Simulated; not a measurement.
RuBr5

Input

```
crystal:
  lattice:
    - [7.1747628032, 0.0, 0.0]
    - [-3.5873814016, 6.2135268537, 0.0]
    - [0.0, 0.0, 8.5598916259]
  atoms:
    - { symbol: Ru, position: [0.0, 0.0, 0.5], spin: 0.55 }
    - { symbol: Br, position: [0.0, 0.0, 0.2137481565], spin: 0.15 }
    - { symbol: Br, position: [0.0, 0.0, 0.7862518435], spin: 0.15 }
    - { symbol: Br, position: [0.672598718, 0.0, 0.5] }
    - { symbol: Br, position: [0.0, 0.672598718, 0.5] }
    - { symbol: Br, position: [0.327401282, 0.327401282, 0.5] }
basis:
  ecutwfc: 420
kpoints:
  mp_grid: { grid: [6, 6, 4] }
hamiltonian:
  xc: pbe
scf:
  occupations: { method: gaussian, width: 0.1 }
  n_extra_bands: 15
output:
  forces: true
  stress: true
  eigenvalues: true
  populations: true
  dos: { projected: true, de: 0.02, nscf_kmesh: { grid: [8, 8, 5] } }
  bader: false
  write_density: true
  write_potential: true
  elf: true
  volumetric_format: npy
magnetization:
  spin_polarized: true
```

Run with:

```sh
dft run input.yaml --threads 1 --pin off --max-ram 2560MiB --backend cpu --events-out ev --progress --plain --runs-dir out
```

Below, planes, directions and counts refer to the conventional cell (a = 7.17 Å, b = 7.17 Å, c = 8.56 Å, α = 90.00°, β = 90.00°, γ = 120.00°).

Space group P-62m; a generated structure, not necessarily the stable one; spin-polarised.

Computed with DFT PBE, scalar-relativistic, plane waves, PAW.

The density is the valence pseudo-density of a PAW calculation; it isn't the true density close to the nuclei.

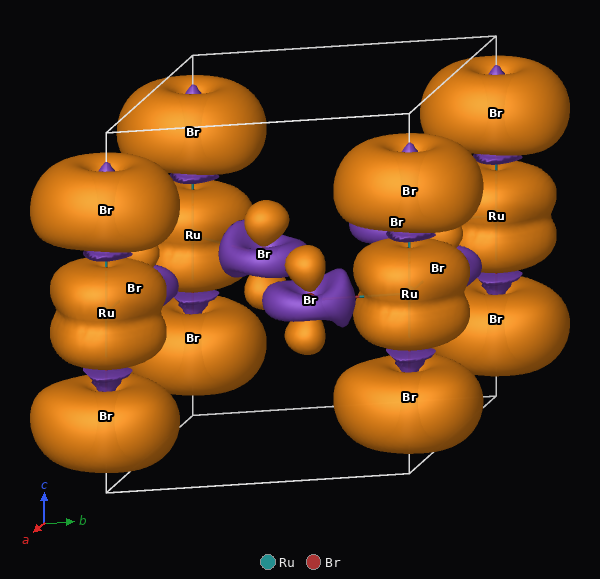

Figure 1. Isosurfaces of the spin density (up minus down) at +0.003 (orange) and −0.003 e/Å³ (purple), seen slightly off an axis. Sticks mark near contacts.

Where is the spin, and how is it ordered?

The spin density sits on Ru: +0.5 μB in one cell of 6 atoms, with smaller moments on other sites: Br (up to +0.14 μB): parallel moments (a ferromagnetic arrangement) in this solution. The cell of the calculation (6 atoms) carries 1.0 μB of net spin moment.

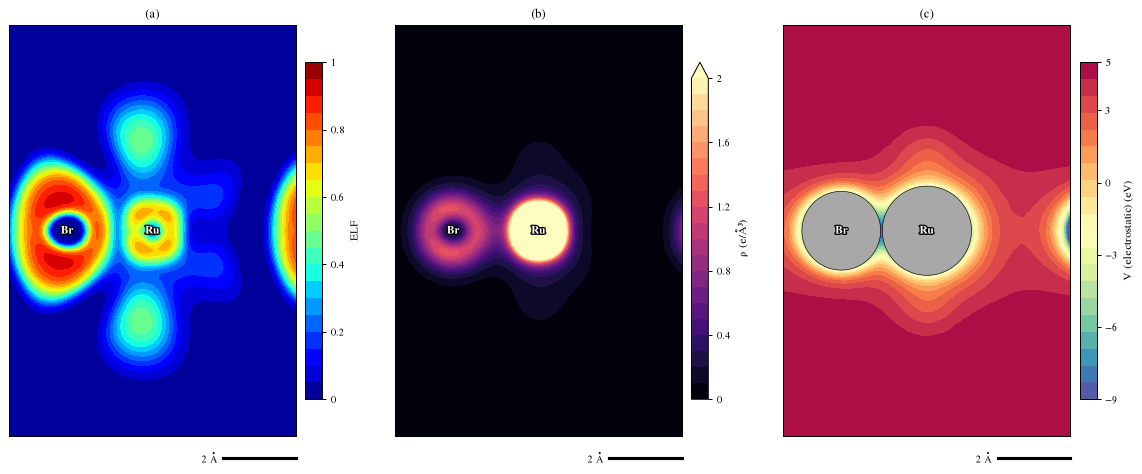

Figure 2. (a) electron localisation function; (b) valence electron density; (c) electrostatic potential (local pseudopotential plus Hartree) felt by an electron on the (101) plane of the conventional cell. Grey discs cover the atomic cores in the potential map.

What do the fields say about this system?

The section cuts through Ru and Br sites. Ru–Br (2.35 Å): ρ is about 0.72 e/Å³ halfway; the ELF is about 0.50 at the midpoint. The density dies away to nearly zero in the voids. The features right at Ru lie inside the PAW spheres, where the map follows smoothed inner orbitals and isn't to be read closely. Outside the cores the potential energy rises away from the atoms and is highest about 2.6 Å from the nearest atoms; its zero is arbitrary.

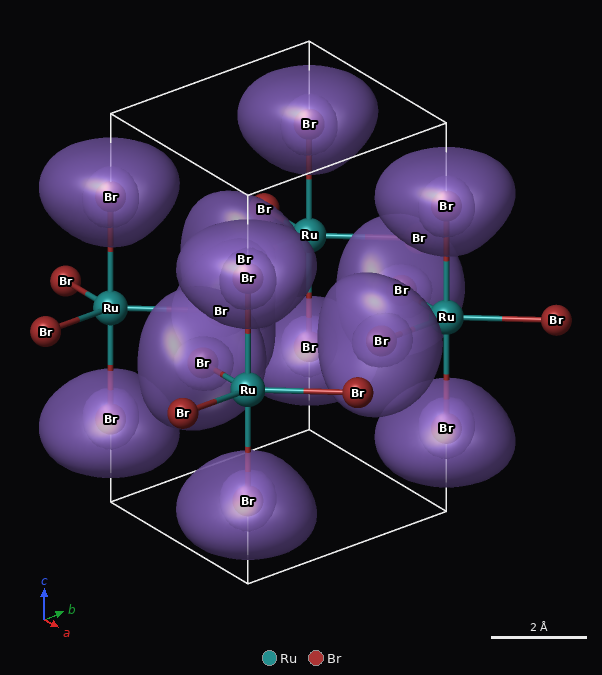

Figure 3. Isosurface of the ELF at 0.7 (purple), seen slightly off an axis. Core shells and regions of very low density are left out. Sticks mark near contacts.

Where are the electrons localised?

At this value the surface marks out five regions wrapped around Br (the valence shell of each), counted in one cell of 6 atoms. Regions shared between cells count once.


 Ru–Br (2.45 Å): the ELF is about 0.45 at the midpoint.

Does the calculation make it a metal, or give it a gap?

It is gapless in this calculation (a metal or semimetal); semilocal functionals without U, or without the true magnetic order, often close the gap of such compounds.

The PBE single point behind this (6 atoms in its input) took 2.3 min on one thread of Intel Xeon Platinum 8259CL (Skylake/Cascade Lake), with a peak memory of 0.9 GiB. The host was shared, so the time is rough. The program was a development build.
